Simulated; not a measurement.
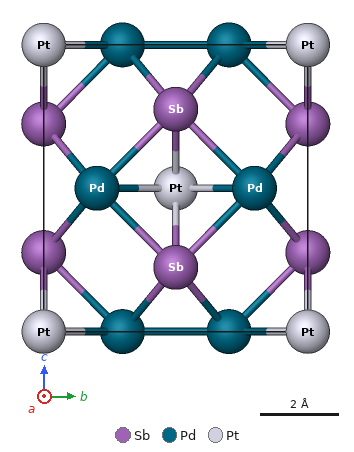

This is the input geometry for a relaxation of a crystal of Sb$_{2}$Pd$_{2}$Pt (built on the K2Te2Pd-71 type type). A ball-and-stick model of the conventional cell (2 times the calculation's cell), seen along the a axis. Lengths and directions refer to the drawn axes.

All numbers below come from an electronic-structure code, DFT, r2SCAN+rVV10, plane waves, PAW.

Input
```yaml
crystal:
  lattice:
    - [-1.8231811713, 3.4211653737, 3.712883148]
    - [1.8231811713, -3.4211653737, 3.712883148]
    - [1.8231811713, 3.4211653737, -3.712883148]
  atoms:
    - { symbol: Sb, position: [0.2756478985, 0.7756478985, 0.5] }
    - { symbol: Sb, position: [0.7243521015, 0.2243521015, 0.5] }
    - { symbol: Pd, position: [0.7017413697, 0.5, 0.2017413697] }
    - { symbol: Pd, position: [0.2982586303, 0.5, 0.7982586303] }
    - { symbol: Pt, position: [0.0, 0.0, 0.0] }
kpoints:
  mp_grid: { grid: [8, 8, 8] }
hamiltonian:
  xc: r2scan
  dispersion: rvv10
scf:
  occupations: { method: fermi_dirac, width: 0.03 }
relax:
  f_tol: 0.01
  cell: {}
  max_steps: 120
```

Launched with:
```bash
dft run input.yaml --threads 2 --pin off --max-ram 2211MiB --backend cpu --events-out ev --progress --plain --runs-dir out
```

Where does the relaxation end?

Answer. After 3 accepted moves (5 points after the start) the energy has fallen by 1.7 meV per atom. The largest force component goes from 0.071 to 0.0045 eV/Å. Pressure: 1.49 GPa at the start and −0.02 GPa at the end. The line search rejected the trial step at point 1 of the run. The SCF was repeated once at an unchanged geometry on a basis and grid sized afresh for the cell, which shifted the energy by 0.2 meV per atom at most. The largest moves relative to the cell, 0.010 Å, are those of Sb1 and Sb2. Sb2 goes along +c. Pd and Pt stay in place. The drawn cell changes as follows: a 3.646 → 3.669 Å (+0.6 %), b 6.842 → 6.906 Å (+0.9 %), c 7.426 → 7.394 Å (−0.4 %); the volume changes by +1.1 %. Near-neighbour distances that change, for instance: Pd3–Pd4 2.761 → 2.786 Å, Pd3–Pt5 2.737 → 2.759 Å, Sb1–Pd3 2.829 → 2.845 Å, Sb1–Pt5 2.741 → 2.735 Å. The space group stays Immm (No. 71).

The structure at the end:

```
CELL_PARAMETERS angstrom
-1.83467 3.45303 3.69724
1.83467 -3.45303 3.69724
1.83467 3.45303 -3.69724
ATOMIC_POSITIONS crystal
Sb 0.27428 0.77428 0.50000
Sb 0.72572 0.22572 0.50000
Pd 0.70169 0.50000 0.20169
Pd 0.29831 0.50000 0.79831
Pt 0.00000 0.00000 0.00000
```

The end point in the same view:

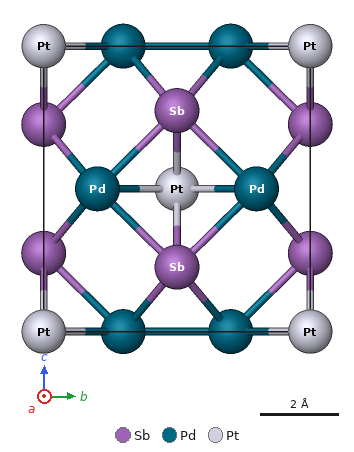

Cost: the r2SCAN+rVV10 relaxation behind this (5 atoms in its input) needed 5.2 min (wall time) on 2 threads of Intel Xeon at 2.5 GHz (Skylake/Cascade Lake), with a peak memory of 1.1 GiB. The host was shared, so the time is rough. The program was a development build.
